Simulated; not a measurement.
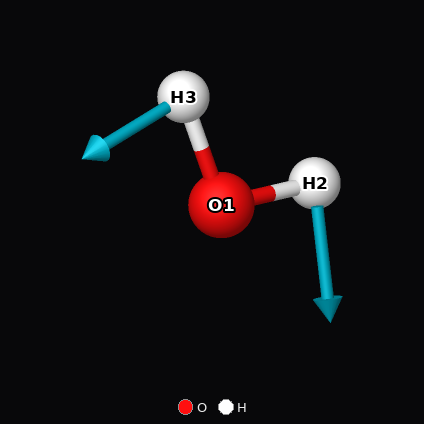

The arrows show one normal mode. Harmonic vibrations computed with RKS PBE0-D4/def2-TZVP at a stationary point of the same level.

> What kind of motion is it?

Mostly H–O–H bending.

> At what wavenumber does it lie?

1623 cm⁻¹; it is mode 1 of 3 counted from the lowest.

Run time: the PBE0-D4/def2-TZVP vibrational analysis behind this (3 atoms in its input) took 0.65 s on 4 threads of Arm Neoverse V1. The host was shared, and the program was a development build.
